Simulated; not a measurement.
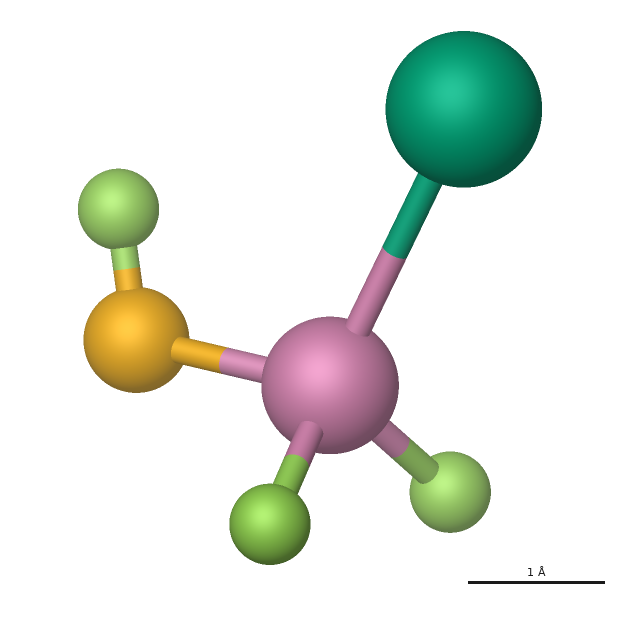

Colours: oxygen orange, silicon pink, tellurium teal, hydrogen green.

Charge −1, singlet. Computed geometry: PBE-D4/def2-SVPD optimisation. No frequency run is at hand to confirm it as a minimum.

Q: Give the formula.

A: H3OSiTe(-), 6 atoms: 3 hydrogen, 1 oxygen, 1 silicon and 1 tellurium.

Q: How many sets of symmetry-equivalent atoms are there?

A: 5: 1 O, 1 Si, 1 Te, 2 H, 1 H.

Cost: the calculation behind this (6 atoms in its input) needed 32 s of wall time on 2 threads of Arm Neoverse V1. The host was shared, so the time is rough. The program was a development build.
